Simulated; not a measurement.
# Band structure of 2H-WSe₂ monolayer in an electric field

2H-WSe₂ monolayer; a = 3.285 Å in the plane. Computed with PBE (a plane-wave cutoff of 420 eV and 18 × 18 × 1 k-points). The field stands at right angles to the layer. Each panel has its zero at its own valence-band top.

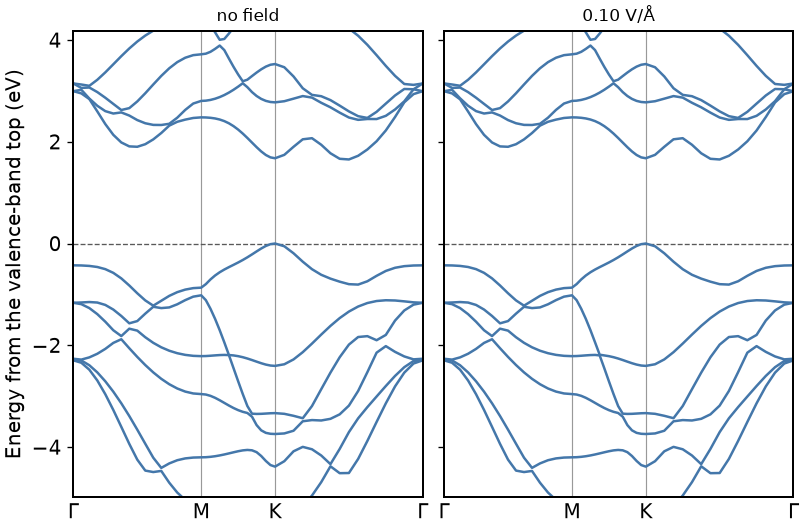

```
   field  gap on the path (eV)  smallest vertical gap (eV)  valence top                               conduction bottom
no field                  1.65                        1.68            K  between Γ and K (about 50 % of the way from Γ)
0.10 V/Å                  1.65                        1.68            K  between Γ and K (about 50 % of the way from Γ)
```

The gap on this path changes by less than 0.01 eV. PBE as a rule gives too small a gap, so the measured one is probably larger. Spin–orbit coupling is left out.

What the underlying runs cost (PBE-D3(BJ), WSe2, 3 atoms, k-mesh 18×18×1, cutoff 420 eV), all on 2 threads of Intel Xeon at 2.50GHz (Skylake/Cascade Lake), shared host:

| run | wall time |
| --- | --- |
| SCF, bands and DOS | 32 s |
| SCF and bands | 31 s |
